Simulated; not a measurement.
# Band structure of honeycomb AlN 4 layers in an electric field

Honeycomb AlN 4 layers, with a = 3.233 Å in the plane. Computed with PBE (a plane-wave cutoff of 420 eV and 18 × 18 × 1 k-points). The field stands at right angles to the layer. Each panel has its zero at its own valence-band top.

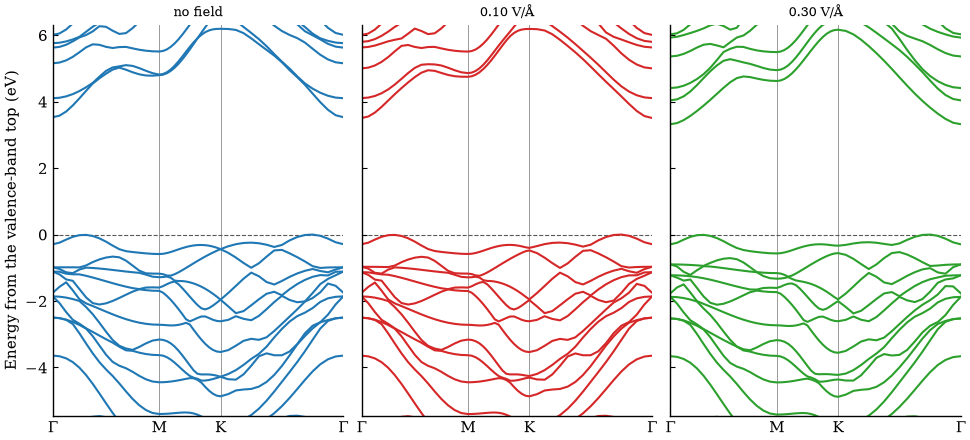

| field | gap on the path (eV) | smallest vertical gap (eV) | valence top | conduction bottom |
| --- | --- | --- | --- | --- |
| no field | 3.53 | 3.82 | between Γ and K (about 25 % of the way from Γ) | Γ |
| 0.10 V/Å | 3.51 | 3.80 | between Γ and K (about 25 % of the way from Γ) | Γ |
| 0.30 V/Å | 3.32 | 3.60 | between Γ and K (about 25 % of the way from Γ) | Γ |

The gap on this path is largest with no field, 3.53 eV, and smallest with 0.30 V/Å, 3.32 eV. Gaps from PBE tend to fall short of measured ones, often by a third or more.

Wall times of the underlying runs (PBE-D3(BJ), AlN, 8 atoms, k-mesh 18×18×1, cutoff 420 eV), all on 2 threads of Arm Neoverse V2, shared host:

| run | runs | wall time |
| --- | --- | --- |
| SCF, bands and DOS | 1 | 21 s |
| SCF and bands | 2 | 21 to 22 s each |
